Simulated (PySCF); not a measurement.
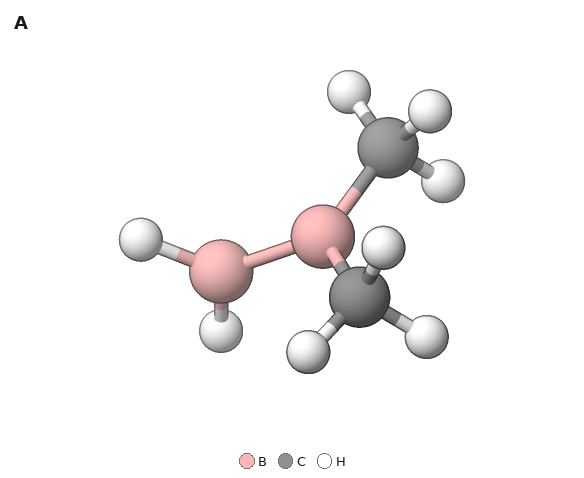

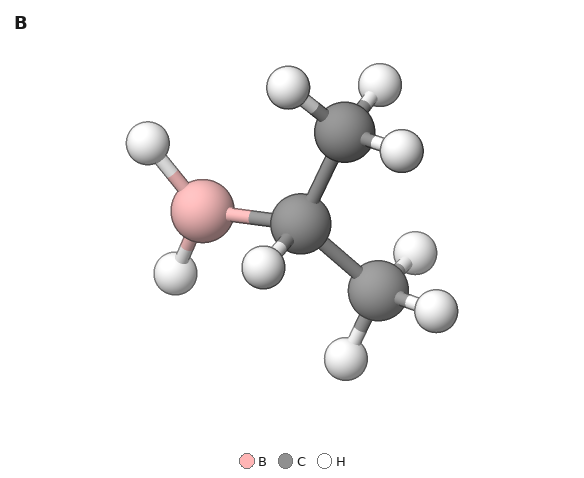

Two related species, optimised with PBE0-D3(BJ)/def2-SVP; properties computed with PySCF 2.14.0. Both: charge 0, singlet.

Question: Identify both.

Answer: A is C2H8B2 (BB(C)C), B is C3H9B (BC(C)C).

Compare them. With LC-wPBE/pcSseg-2: dipole moment (D), HOMO–LUMO gap (eV), HOMO energy (Kohn–Sham orbital) (eV).

```
                            quantity       A       B
                   dipole moment (D)    0.71    0.66
                  HOMO–LUMO gap (eV)   11.23   12.12
HOMO energy (Kohn–Sham orbital) (eV)  −10.44  −11.07
```

Each is one conformer, and no frequency run is at hand to confirm it as a minimum.

Run times: 4 timed runs behind this (inputs of 12 to 13 atoms) needed 14 to 39 s of wall time each, on one thread of Arm Neoverse V1 or Arm Neoverse V2. The hosts were shared, so the times are rough.
